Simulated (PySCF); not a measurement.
Single-point calculation of BH₂O

- system: BH₂O, multiplicity 2
- method: BLYP/def2-TZVPPD, UKS (PySCF 2.14.0)

A bond length was changed on purpose from its optimised value.

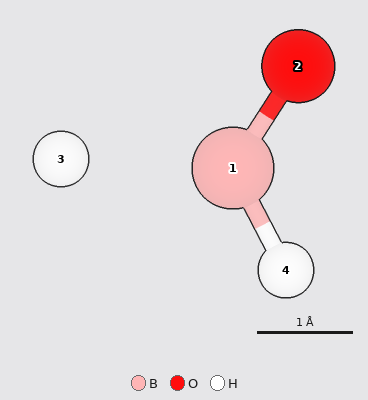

The structure (ball-and-stick view, seen on its broad side; atoms are numbered from 1 in the order of the input). Sticks are drawn by distance; a stretched bond gets none, so the picture shows separate pieces. Bond lengths as drawn: B–H 1.21 Å and B–O 1.28 Å.

## Results in brief

| quantity | value |
| --- | --- |
| outcome | converged |
| total energy | −101.223211 hartree |
| basis functions | 111 |
| ⟨S²⟩ | 0.767 |
| dipole moment | 2.05 D |
| hardware | 1 thread of Arm Neoverse V2, 24 GiB of memory available, shared host |
| wall time | 19 s |
| peak memory | 0.57 GiB |

## The input (input.py)
```python
from pyscf import gto, dft

mol = gto.M(
    atom='''
B        0.524656       0.278404      -0.098451
O        1.551056      -0.052096       0.593549
H       -1.052600      -0.587700       0.151600
H        0.609656       1.167204      -0.916951
''',
    charge=0,
    max_memory=1860,
    basis='def2-tzvppd',
    spin=1,
    verbose=3,
)

mf = dft.UKS(mol, xc='blyp')
mf.grids.level = 5
mf.conv_tol = 1e-10
mf.kernel()
if not mf.converged:
    mf = mf.newton().run(mf.mo_coeff, mf.mo_occ)

e_final = mf.e_tot
print('E(%s) = %.9f' % ('BLYP', e_final))
```

Launch command:
```bash
OMP_NUM_THREADS=1 python input.py
```

## Log
```
WARN: HOMO -0.261089899607938 >= LUMO -0.261089899607938

converged SCF energy = -101.223211321558  <S^2> = 0.76739118  2S+1 = 2.0173162
E(BLYP) = -101.223211322
```
